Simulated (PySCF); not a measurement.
## Atomic calculation, with input and output: Se³⁺

- system: Se³⁺, configuration 1s2 2s2 2p6 3s2 3p6 3d10 4s2 4p1, multiplicity 2.
- method: unrestricted wB97M-V, aug-cc-pVTZ-PP with ECP10, scalar-relativistic core potential (PySCF)

Summary:

- outcome: converged
- total energy (valence electrons, under a core potential): −370.642795 hartree
- ⟨S²⟩: 0.752
- ⟨L²⟩: 2.01
- SCF iterations: 6
- hardware: 1 CPU thread, shared host
- CPU time: 2.4 s (integrals apart)

Input file:
```python
from pyscf import gto, scf, dft, mp, cc
mol = gto.M(atom="Se 0 0 0", charge=3, spin=1, symmetry="D2h",
            basis="aug-cc-pVTZ-PP",
            ecp="aug-cc-pVTZ-PP")
mf = dft.UKS(mol, xc="WB97M_V")
mf.irrep_nelec = {'Ag': (4, 4), 'B1g': (1, 1), 'B2g': (1, 1), 'B3g': (1, 1), 'B1u': (1, 1), 'B2u': (2, 1), 'B3u': (1, 1)}
mf.kernel()
```

The script is an equivalent of what the driver set up; the driver started from orbitals of its own, so the log can be shorter than this script's would be, and it computed the properties (radii, ⟨L²⟩, response) afterwards. It held the occupations shell by shell, which the script's counts by irreducible representation don't always enforce.

The program's output (extracts):
```
damping factor = 0
level_shift factor = 0
DIIS = <class 'pyscf.scf.diis.CDIIS'>
diis_start_cycle = 1
diis_space = 10
diis_damp = 0
SCF conv_tol = 1e-09
SCF conv_tol_grad = None
number electrons alpha = 11  beta = 10
XC functionals = WB97M_V
    N. Mardirossian and M. Head-Gordon.,  J. Chem. Phys. 144, 214110 (2016)
NLC functional = WB97M_V
cycle= 1 E= -370.642456626821  delta_E= -0.00463  |g|= 0.0417  |ddm|= 0.316
cycle= 2 E= -370.642735328669  delta_E= -0.000279  |g|= 0.0193  |ddm|= 0.0938
cycle= 3 E= -370.642793952475  delta_E= -5.86e-05  |g|= 0.00124  |ddm|= 0.0184
cycle= 4 E= -370.642795062007  delta_E= -1.11e-06  |g|= 8.08e-05  |ddm|= 0.00248
cycle= 5 E= -370.642795067063  delta_E= -5.06e-09  |g|= 3.94e-06  |ddm|= 0.000202
cycle= 6 E= -370.64279506707  delta_E= -7.11e-12  |g|= 2.77e-07  |ddm|= 8.29e-06
converged SCF energy = -370.64279506707  <S^2> = 0.75182948  2S+1 = 2.0018286
```

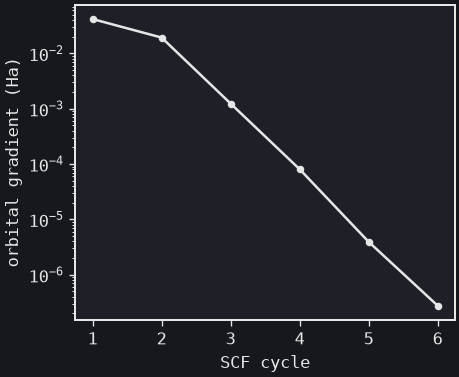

**Figure 1.** Convergence: orbital gradient against the SCF cycle. The residual falls at every step. It goes from 0.042 to 2.8×10⁻⁷ in 6 steps.

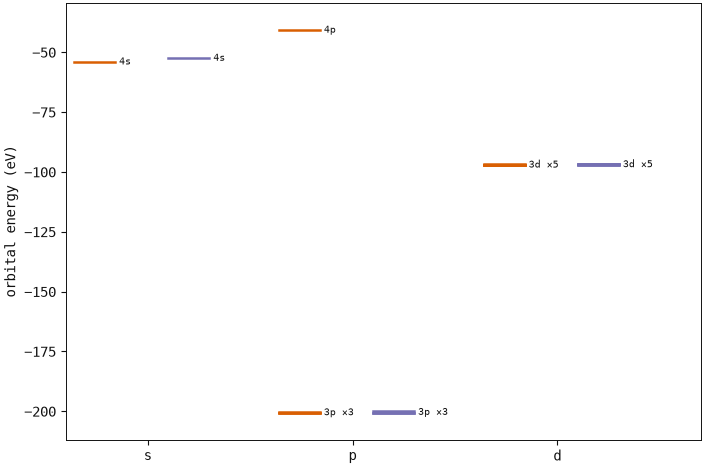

**Figure 2.** Orbital energies of the mean field, from the top down to −200.7 eV, by angular momentum, α spin at the left of each column and β at the right; ×n counts the orbitals under one label. The highest filled orbital is 4p α at −40.7 eV, the lowest empty one p α at −32.7 eV.
